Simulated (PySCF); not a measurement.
# C3H7NSi: core binding energies at several levels of theory

Aim: compute the core binding energies of C3H7NSi (`C#C[Si@@H](C)N`) at several levels, and see how far they spread and what each costs.

Programs: PySCF 2.14.0, with density-fitted response routines of our own. Each step states its level of theory. These are calculated values for one molecule in the gas phase, unless marked as measured. Atoms count from 0, in the outputs and in this text.

### 1 The starting structure

12 atoms, charge 0, multiplicity 1; geometry from: GFN2-xTB. The atoms were then displaced at random by about 0.01 Å, so the start is not that level's minimum.

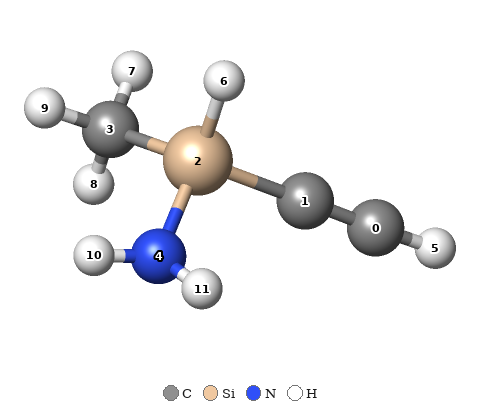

As it starts; carbon grey, silicon light orange, nitrogen blue, hydrogen white, atoms numbered; sticks join atoms by distance.

### 2 Geometry optimisation at PBE0-D3(BJ)/def2-SVP

Job settings and geometry (Å):

```
{"job": {"xc": "PBE0", "basis": "def2-SVP", "d3": "d3bj", "grid": 1, "shake": 0.01, "kind": "geom"}, "charge": 0, "multiplicity": 1}
C      2.582980     1.031390    -0.429020
C      1.496160     0.640720    -0.049550
Si    -0.157490     0.020150     0.547230
C     -1.494400     0.512480    -0.640600
N     -0.006970    -1.703980     0.496320
H      3.489240     1.415990    -0.776810
H     -0.366300     0.611790     1.889120
H     -1.614200     1.595050    -0.696580
H     -1.335320     0.151330    -1.621840
H     -2.486490     0.104090    -0.306500
H     -0.840530    -2.267890     0.594420
H      0.773000    -2.139390     0.984790
```

Launch:

```
$ OMP_NUM_THREADS=1 python probes_run.py task.json out
```

The driver reads the jobs from task.json and runs them one after another.

Log:

```text
step   0  E = -462.20153925  max force = 0.030014
step   1  E = -462.20459992  max force = 0.013052
step   2  E = -462.20497850  max force = 0.001870
step   3  E = -462.20503945  max force = 0.001013
step   4  E = -462.20505878  max force = 0.000702
step   5  E = -462.20506615  max force = 0.000367
optimisation converged
```

Run time: 25 s. Hardware: 1 thread of Arm Neoverse V1, shared host; peak memory 0.46 GiB.

Relaxation path:

| step | energy from step 0 (eV) | largest force component (eV/Å) |
| --- | --- | --- |
| 0 | 0.0000 | 1.5434 |
| 1 | -0.0833 | 0.6712 |
| 2 | -0.0936 | 0.0962 |
| 3 | -0.0952 | 0.0521 |
| 4 | -0.0958 | 0.0361 |
| 5 | -0.0960 | 0.0189 |

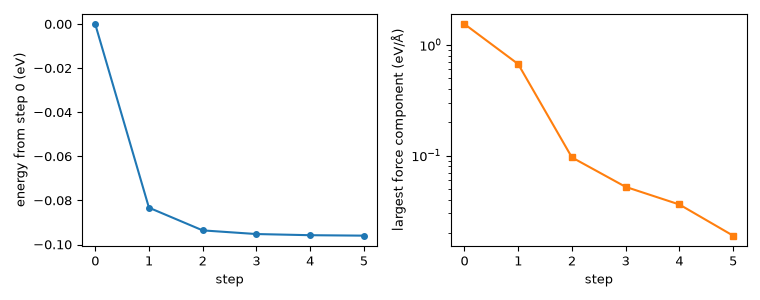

Energy and force, step by step.

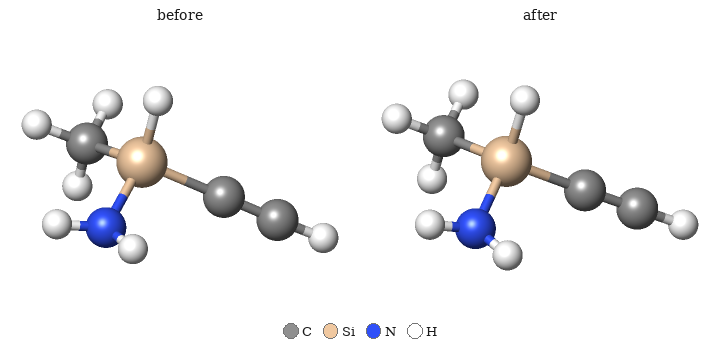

The geometry before (left) and after (right).

Distances of close pairs at the start and the end, largest changes first:

| bond | before (Å) | after (Å) | change (Å) |
| --- | --- | --- | --- |
| C3–H8 | 1.058 | 1.100 | +0.042 |
| C0–H5 | 1.044 | 1.076 | +0.032 |
| C3–H9 | 1.124 | 1.102 | -0.022 |
| C1–Si2 | 1.864 | 1.843 | -0.021 |
| Si2–H6 | 1.481 | 1.501 | +0.020 |
| Si2–C3 | 1.855 | 1.868 | +0.013 |
| C3–H7 | 1.091 | 1.101 | +0.010 |
| N4–H11 | 1.018 | 1.014 | -0.004 |

The final coordinates are the input of the step that follows.

| at the end point | value |
| --- | --- |
| point group (found at 0.08 Å tolerance) | C1 |
| rotational constants (GHz, main isotopes) | 5.744, 2.774, 2.084 |
| dipole moment (D) | 0.95 |

### 3 Core-electron binding energies: SCAN, X2C

Job settings and geometry (Å):

```
{"job": {"kind": "xps"}, "charge": 0, "multiplicity": 1}
C      2.330648     1.304028    -0.849906
C      1.335811     0.777728    -0.386254
Si    -0.174573     0.003216     0.332854
C     -1.683931     0.430742    -0.681860
N      0.083985    -1.708388     0.289432
H      3.207116     1.770494    -1.263737
H     -0.332283     0.595871     1.702736
H     -1.839258     1.520357    -0.698872
H     -1.565342     0.074211    -1.715604
H     -2.588759    -0.030537    -0.254786
H     -0.668164    -2.330871     0.564299
H      0.978628    -2.074402     0.596240
```

Method: delta-SCF UKS SCAN, pcX-2 on the ionised atom, pcseg-1 elsewhere, spin-free X2C.

Log:

```text
ground state, core basis on atom 0 (C), 140 functions
  cycle   1  E = -463.14059576  |g| = 6.84e-01
  cycle   2  E = -463.00606258  |g| = 9.67e-01
  cycle   3  E = -463.23655501  |g| = 2.67e-01
  cycle   4  E = -463.25472425  |g| = 7.66e-02
  cycle   5  E = -463.25606688  |g| = 2.94e-02
  cycle   6  E = -463.25628399  |g| = 5.51e-03
  cycle   7  E = -463.25629320  |g| = 1.87e-03
  cycle   8  E = -463.25629364  |g| = 7.69e-04
  cycle   9  E = -463.25629490  |g| = 1.63e-04
  E(ground) = -463.29717720 Eh
hole in C 1s of atom 0
  cycle   1  E = -452.00820940  |g| = 1.50e+00
  cycle   2  E = -448.55853958  |g| = 2.53e+00
  cycle   3  E = -452.14271919  |g| = 8.88e-01
  cycle   4  E = -452.39759745  |g| = 6.23e-01
  cycle   5  E = -452.52700983  |g| = 3.49e-01
  cycle   6  E = -452.58108971  |g| = 8.42e-02
  cycle   7  E = -452.58523103  |g| = 3.27e-02
  cycle   8  E = -452.58596618  |g| = 1.45e-02
  cycle   9  E = -452.58628426  |g| = 9.13e-03
  cycle  10  E = -452.58645974  |g| = 5.67e-03
  cycle  11  E = -452.58654348  |g| = 2.56e-03
  cycle  12  E = -452.58655886  |g| = 9.18e-04
  cycle  13  E = -452.58655963  |g| = 3.11e-04
  E(ion) = -452.62618727 Eh   <S^2> = 0.8558   hole on atom = 1.000   binding energy = 290.372 eV
ground state, core basis on atom 1 (C), 140 functions
  cycle   1  E = -463.25714268  |g| = 6.52e-02
  cycle   2  E = -463.25496281  |g| = 9.66e-02
  cycle   3  E = -463.25678126  |g| = 4.91e-02
  cycle   4  E = -463.25743574  |g| = 3.90e-03
  cycle   5  E = -463.25744169  |g| = 7.22e-04
  cycle   6  E = -463.25744036  |g| = 2.36e-04
  E(ground) = -463.29799892 Eh
hole in C 1s of atom 1
  cycle   1  E = -452.02516335  |g| = 1.51e+00
  cycle   2  E = -449.61753007  |g| = 2.25e+00
  cycle   3  E = -452.19725169  |g| = 8.55e-01
  cycle   4  E = -452.47205242  |g| = 5.24e-01
  cycle   5  E = -452.55259972  |g| = 2.94e-01
  cycle   6  E = -452.59185255  |g| = 9.43e-02
  cycle   7  E = -452.59705714  |g| = 2.47e-02
  cycle   8  E = -452.59765751  |g| = 1.39e-02
  cycle   9  E = -452.59802129  |g| = 8.93e-03
  cycle  10  E = -452.59826310  |g| = 5.31e-03
  cycle  11  E = -452.59833388  |g| = 2.68e-03
  cycle  12  E = -452.59834763  |g| = 8.54e-04
  cycle  13  E = -452.59834993  |g| = 3.50e-04
  E(ion) = -452.63720759 Eh   <S^2> = 0.8717   hole on atom = 1.000   binding energy = 290.095 eV
ground state, core basis on atom 2 (Si), 151 functions
  cycle   1  E = -463.35384843  |g| = 2.90e-01
  cycle   2  E = -463.35242610  |g| = 8.86e-02
  cycle   3  E = -463.34291058  |g| = 2.03e-01
  cycle   4  E = -463.35418857  |g| = 2.17e-02
  cycle   5  E = -463.35427673  |g| = 3.30e-03
  cycle   6  E = -463.35427923  |g| = 8.42e-04
  cycle   7  E = -463.35428098  |g| = 1.92e-04
  E(ground) = -463.35270027 Eh
hole in Si 1s of atom 2
  cycle   1  E = -394.42138847  |g| = 4.35e+00
  cycle   2  E = -394.20608975  |g| = 2.27e+00
  cycle   3  E = -394.38616918  |g| = 1.34e+00
  cycle   4  E = -395.18518187  |g| = 7.15e-01
  cycle   5  E = -395.44192216  |g| = 2.48e-01
  cycle   6  E = -395.47375325  |g| = 5.86e-02
  cycle   7  E = -395.47495392  |g| = 3.21e-02
  cycle   8  E = -395.47542388  |g| = 8.36e-03
  cycle   9  E = -395.47546101  |g| = 2.32e-03
  cycle  10  E = -395.47546382  |g| = 6.48e-04
  cycle  11  E = -395.47546371  |g| = 2.68e-04
  E(ion) = -395.48251155 Eh   <S^2> = 0.7521   hole on atom = 1.000   binding energy = 1846.842 eV
hole in Si 2p of atom 2
  cycle   1  E = -459.08246989  |g| = 1.24e+00
  cycle   2  E = -458.65600518  |g| = 1.32e+00
  cycle   3  E = -459.09151047  |g| = 7.42e-01
  cycle   4  E = -459.37054098  |g| = 2.62e-01
  cycle   5  E = -459.40267444  |g| = 8.27e-02
  cycle   6  E = -459.40601592  |g| = 2.62e-02
  cycle   7  E = -459.40634101  |g| = 9.47e-03
  cycle   8  E = -459.40637922  |g| = 3.46e-03
  cycle   9  E = -459.40638752  |g| = 7.84e-04
  cycle  10  E = -459.40638666  |g| = 3.63e-04
  E(ion) = -459.41637101 Eh   <S^2> = 0.7517   hole on atom = 1.003   binding energy = 107.113 eV
  2p3/2 = 106.879 eV   2p1/2 = 107.503 eV
ground state, core basis on atom 3 (C), 140 functions
  cycle   1  E = -463.25304807  |g| = 6.10e-02
  cycle   2  E = -463.25299127  |g| = 2.93e-02
  cycle   3  E = -463.25302122  |g| = 2.72e-02
  cycle   4  E = -463.25315808  |g| = 1.45e-02
  cycle   5  E = -463.25321146  |g| = 2.09e-03
  cycle   6  E = -463.25321314  |g| = 3.18e-04
  E(ground) = -463.29297186 Eh
hole in C 1s of atom 3
  cycle   1  E = -452.02520660  |g| = 1.50e+00
  cycle   2  E = -451.45291250  |g| = 1.73e+00
  cycle   3  E = -452.52017587  |g| = 3.90e-01
  cycle   4  E = -452.47197565  |g| = 4.52e-01
  cycle   5  E = -452.58926375  |g| = 7.57e-02
  cycle   6  E = -452.59174879  |g| = 3.11e-02
  cycle   7  E = -452.59217801  |g| = 8.57e-03
  cycle   8  E = -452.59220709  |g| = 4.73e-03
  cycle   9  E = -452.59222098  |g| = 9.24e-04
  cycle  10  E = -452.59222018  |g| = 4.15e-04
  E(ion) = -452.63129282 Eh   <S^2> = 0.7672   hole on atom = 1.000   binding energy = 290.119 eV
ground state, core basis on atom 4 (N), 140 functions
  cycle   1  E = -463.26776545  |g| = 7.34e-02
  cycle   2  E = -463.26768801  |g| = 2.56e-02
  cycle   3  E = -463.26746953  |g| = 3.87e-02
  cycle   4  E = -463.26780555  |g| = 1.24e-02
  cycle   5  E = -463.26784658  |g| = 1.64e-03
  cycle   6  E = -463.26784698  |g| = 3.80e-04
  E(ground) = -463.30584853 Eh
hole in N 1s of atom 4
  cycle   1  E = -447.70172383  |g| = 1.86e+00
  cycle   2  E = -447.04070148  |g| = 2.04e+00
  cycle   3  E = -448.29664534  |g| = 4.77e-01
  cycle   4  E = -448.22576227  |g| = 5.35e-01
  cycle   5  E = -448.39472613  |g| = 1.10e-01
  cycle   6  E = -448.40102773  |g| = 3.11e-02
  cycle   7  E = -448.40159182  |g| = 4.38e-03
  cycle   8  E = -448.40160485  |g| = 1.67e-03
  cycle   9  E = -448.40160672  |g| = 6.61e-04
  cycle  10  E = -448.40160782  |g| = 3.26e-04
  E(ion) = -448.43850827 Eh   <S^2> = 0.7644   hole on atom = 1.000   binding energy = 404.561 eV
```

It took 36 s on 1 thread of Arm Neoverse V1, shared host; peak memory 0.54 GiB.

The holes in one table. −ε is the ground-state orbital energy:

| hole | stands for | environment | ΔSCF (eV; 2p as the shell's mean) | −ε (eV) | ⟨S²⟩ |
| --- | --- | --- | --- | --- | --- |
| C1s on C0 | C0 | terminal alkyne carbon | 290.37 (doubtful) | 273.7 | 0.856 |
| C1s on C1 | C1 | alkyne carbon | 290.09 (doubtful) | 273.3 | 0.872 |
| Si1s on Si2 | Si2 | silicon bonded to 2 C, N, H | 1846.84 | 1793.6 | 0.752 |
| Si2p on Si2 | Si2 | silicon bonded to 2 C, N, H | 107.09 | 96.3 | 0.752 |
| C1s on C3 | C3 | methyl carbon bonded to Si | 290.12 | 273.2 | 0.767 |
| N1s on N4 | N4 | nitrogen bonded to Si, 2 H | 404.56 | 385.4 | 0.764 |

Doubtful: the ion did not converge, its hole moved, or its ⟨S²⟩ is well above 0.75.

With the spin-orbit splitting: Si2 2p3/2 106.88, 2p1/2 107.50 eV. The table gives each 2p level as the mean over the whole 2p shell (two parts 2p3/2, one part 2p1/2), which differs a little from the single hole in the log.

### 4 Core-electron binding energies: B3LYP, X2C

Settings changed since step 3:

```diff
@@ -1,2 +1,2 @@
-{"job": {"kind": "xps"}, "charge": 0, "multiplicity": 1}
+{"job": {"kind": "xps", "xc": "B3LYP"}, "charge": 0, "multiplicity": 1}
 C      2.330648     1.304028    -0.849906
```

With the program's defaults for keys left out, this is: delta-SCF UKS B3LYP, pcX-2 on the ionised atom, pcseg-1 elsewhere, spin-free X2C.

Log:

```text
ground state, core basis on atom 0 (C), 140 functions
  cycle   1  E = -463.30005199  |g| = 5.84e-01
  cycle   2  E = -463.24250637  |g| = 7.53e-01
  cycle   3  E = -463.37783243  |g| = 1.38e-01
  cycle   4  E = -463.38180602  |g| = 5.85e-02
  cycle   5  E = -463.38256372  |g| = 2.20e-02
  cycle   6  E = -463.38268103  |g| = 2.76e-03
  cycle   7  E = -463.38268394  |g| = 8.39e-04
  cycle   8  E = -463.38268392  |g| = 1.70e-04
  E(ground) = -463.38287153 Eh
hole in C 1s of atom 0
  cycle   1  E = -452.13792580  |g| = 1.51e+00
  cycle   2  E = -449.49628327  |g| = 2.36e+00
  cycle   3  E = -452.37728529  |g| = 7.89e-01
  cycle   4  E = -452.62166952  |g| = 4.22e-01
  cycle   5  E = -452.67867163  |g| = 2.41e-01
  cycle   6  E = -452.70321922  |g| = 5.83e-02
  cycle   7  E = -452.70498784  |g| = 1.89e-02
  cycle   8  E = -452.70518985  |g| = 6.18e-03
  cycle   9  E = -452.70523705  |g| = 3.28e-03
  cycle  10  E = -452.70526145  |g| = 1.95e-03
  cycle  11  E = -452.70527264  |g| = 6.07e-04
  cycle  12  E = -452.70527399  |g| = 1.07e-04
  E(ion) = -452.70542945 Eh   <S^2> = 0.7855   hole on atom = 1.000   binding energy = 290.548 eV
ground state, core basis on atom 1 (C), 140 functions
  cycle   1  E = -463.38329399  |g| = 4.57e-02
  cycle   2  E = -463.38275664  |g| = 5.07e-02
  cycle   3  E = -463.38314265  |g| = 3.25e-02
  cycle   4  E = -463.38341067  |g| = 3.51e-03
  cycle   5  E = -463.38341472  |g| = 4.26e-04
  E(ground) = -463.38351126 Eh
hole in C 1s of atom 1
  cycle   1  E = -452.15600677  |g| = 1.51e+00
  cycle   2  E = -450.72700795  |g| = 2.11e+00
  cycle   3  E = -452.55499764  |g| = 5.76e-01
  cycle   4  E = -452.67226372  |g| = 3.20e-01
  cycle   5  E = -452.71184703  |g| = 1.04e-01
  cycle   6  E = -452.71594147  |g| = 5.02e-02
  cycle   7  E = -452.71728721  |g| = 1.02e-02
  cycle   8  E = -452.71745905  |g| = 6.49e-03
  cycle   9  E = -452.71756252  |g| = 4.03e-03
  cycle  10  E = -452.71760737  |g| = 1.51e-03
  cycle  11  E = -452.71761275  |g| = 5.86e-04
  cycle  12  E = -452.71761444  |g| = 2.29e-04
  E(ion) = -452.71771668 Eh   <S^2> = 0.7872   hole on atom = 1.000   binding energy = 290.231 eV
ground state, core basis on atom 2 (Si), 151 functions
  cycle   1  E = -463.45276745  |g| = 1.67e-01
  cycle   2  E = -463.45290640  |g| = 4.28e-02
  cycle   3  E = -463.45301282  |g| = 2.32e-02
  cycle   4  E = -463.45308679  |g| = 8.90e-03
  cycle   5  E = -463.45310354  |g| = 2.43e-03
  cycle   6  E = -463.45310454  |g| = 3.52e-04
  E(ground) = -463.45336630 Eh
hole in Si 1s of atom 2
  cycle   1  E = -394.55809349  |g| = 4.39e+00
  cycle   2  E = -394.66285973  |g| = 2.11e+00
  cycle   3  E = -394.99262278  |g| = 1.07e+00
  cycle   4  E = -395.43194759  |g| = 6.08e-01
  cycle   5  E = -395.61590916  |g| = 1.71e-01
  cycle   6  E = -395.63030457  |g| = 3.80e-02
  cycle   7  E = -395.63087362  |g| = 1.56e-02
  cycle   8  E = -395.63098450  |g| = 3.42e-03
  cycle   9  E = -395.63099053  |g| = 5.78e-04
  cycle  10  E = -395.63099045  |g| = 1.00e-04
  E(ion) = -395.63120844 Eh   <S^2> = 0.7516   hole on atom = 1.000   binding energy = 1845.535 eV
hole in Si 2p of atom 2
  cycle   1  E = -459.18888818  |g| = 1.23e+00
  cycle   2  E = -458.98949565  |g| = 1.16e+00
  cycle   3  E = -459.34572177  |g| = 5.64e-01
  cycle   4  E = -459.49886079  |g| = 1.86e-01
  cycle   5  E = -459.51472958  |g| = 5.51e-02
  cycle   6  E = -459.51616057  |g| = 1.64e-02
  cycle   7  E = -459.51628762  |g| = 3.72e-03
  cycle   8  E = -459.51629443  |g| = 7.85e-04
  cycle   9  E = -459.51629451  |g| = 1.96e-04
  E(ion) = -459.51653311 Eh   <S^2> = 0.7517   hole on atom = 1.002   binding energy = 107.127 eV
  2p3/2 = 106.889 eV   2p1/2 = 107.509 eV
ground state, core basis on atom 3 (C), 140 functions
  cycle   1  E = -463.37953114  |g| = 4.36e-02
  cycle   2  E = -463.37951269  |g| = 1.92e-02
  cycle   3  E = -463.37951363  |g| = 1.93e-02
  cycle   4  E = -463.37959663  |g| = 6.88e-03
  cycle   5  E = -463.37960739  |g| = 1.22e-03
  cycle   6  E = -463.37960825  |g| = 1.71e-04
  E(ground) = -463.37964182 Eh
hole in C 1s of atom 3
  cycle   1  E = -452.15527480  |g| = 1.51e+00
  cycle   2  E = -451.72020691  |g| = 1.67e+00
  cycle   3  E = -452.67777137  |g| = 2.87e-01
  cycle   4  E = -452.67647160  |g| = 2.67e-01
  cycle   5  E = -452.71381952  |g| = 4.22e-02
  cycle   6  E = -452.71461328  |g| = 1.62e-02
  cycle   7  E = -452.71473218  |g| = 3.34e-03
  cycle   8  E = -452.71473832  |g| = 1.61e-03
  cycle   9  E = -452.71474025  |g| = 4.28e-04
  E(ion) = -452.71484629 Eh   <S^2> = 0.7595   hole on atom = 1.000   binding energy = 290.204 eV
ground state, core basis on atom 4 (N), 140 functions
  cycle   1  E = -463.39311271  |g| = 5.29e-02
  cycle   2  E = -463.39306041  |g| = 2.32e-02
  cycle   3  E = -463.39302849  |g| = 2.56e-02
  cycle   4  E = -463.39316253  |g| = 5.29e-03
  cycle   5  E = -463.39316986  |g| = 7.75e-04
  cycle   6  E = -463.39316977  |g| = 7.75e-05
  E(ground) = -463.39315913 Eh
hole in N 1s of atom 4
  cycle   1  E = -447.83681764  |g| = 1.87e+00
  cycle   2  E = -447.39031227  |g| = 1.96e+00
  cycle   3  E = -448.48263949  |g| = 3.35e-01
  cycle   4  E = -448.47065464  |g| = 3.24e-01
  cycle   5  E = -448.52695780  |g| = 5.15e-02
  cycle   6  E = -448.52821433  |g| = 1.37e-02
  cycle   7  E = -448.52832159  |g| = 2.16e-03
  cycle   8  E = -448.52832405  |g| = 9.53e-04
  cycle   9  E = -448.52832486  |g| = 4.87e-04
  E(ion) = -448.52822181 Eh   <S^2> = 0.7583   hole on atom = 1.000   binding energy = 404.496 eV
```

Wall time 40 s (1 thread of Arm Neoverse V1, shared host); peak memory 0.55 GiB.

The holes in one table. −ε is the ground-state orbital energy:

| hole | stands for | environment | ΔSCF (eV; 2p as the shell's mean) | −ε (eV) | ⟨S²⟩ |
| --- | --- | --- | --- | --- | --- |
| C1s on C0 | C0 | terminal alkyne carbon | 290.55 | 277.1 | 0.786 |
| C1s on C1 | C1 | alkyne carbon | 290.23 | 276.6 | 0.787 |
| Si1s on Si2 | Si2 | silicon bonded to 2 C, N, H | 1845.53 | 1803.1 | 0.752 |
| Si2p on Si2 | Si2 | silicon bonded to 2 C, N, H | 107.10 | 98.9 | 0.752 |
| C1s on C3 | C3 | methyl carbon bonded to Si | 290.20 | 276.5 | 0.759 |
| N1s on N4 | N4 | nitrogen bonded to Si, 2 H | 404.50 | 389.2 | 0.758 |

With the spin-orbit splitting: Si2 2p3/2 106.89, 2p1/2 107.51 eV. The table gives each 2p level as the mean over the whole 2p shell (two parts 2p3/2, one part 2p1/2), which differs a little from the single hole in the log.

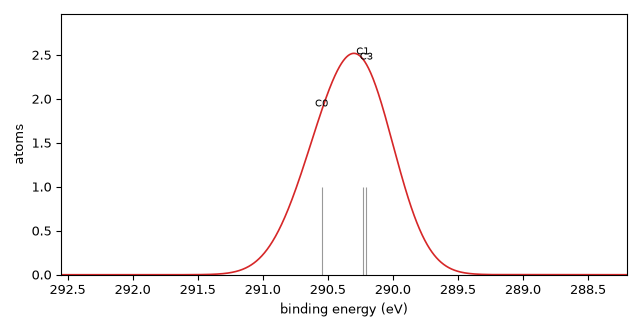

The C1s photoelectron lines, weighted by the number of atoms. Lines are broadened to a width of 0.60 eV (Gaussian).

[end of part 1 of 4]
